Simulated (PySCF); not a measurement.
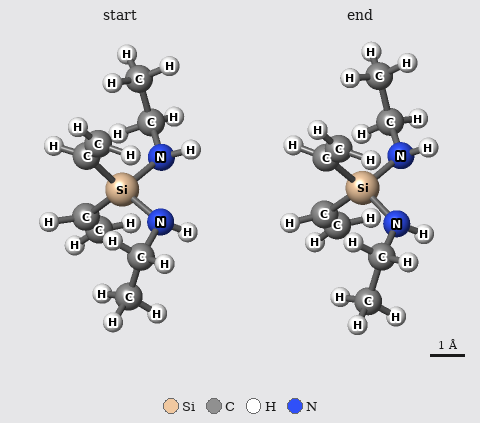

The structure of C8H18N2Si before (left) and after (right) a relaxation, at one scale.

The picture is a ball-and-stick view, seen from a free direction.

The start comes from GFN2-xTB. Its atoms were then displaced at random by about 0.03 Å.

Computed with PySCF 2.14.0, density-fitted response routines, PBE0-D3(BJ)/def2-SVP geometry optimisation, gas phase. 

**Summarise the run.**

The energy falls by 128.5 kJ/mol in 9 geometry steps. The atom that moves furthest after the best rigid fit is an H atom (0.30 Å). By element the largest moves are H 0.30 Å, C 0.18 Å, N 0.14 Å, Si 0.09 Å. Near-neighbour distances that change, for instance: C–H 0.997 → 1.096 Å, C–N 1.527 → 1.447 Å, C–H 1.177 → 1.099 Å, N–Si 1.815 → 1.738 Å. Among the angles between lasting bonds that change: Si–N–C 115.9° → 125.8°, H–C–H 100.0° → 108.3°, C–C–H 118.6° → 111.0°. The run took 3.5 min on 2 threads of Intel(R) Xeon(R) CPU @ 2.60GHz, with other jobs on the host.
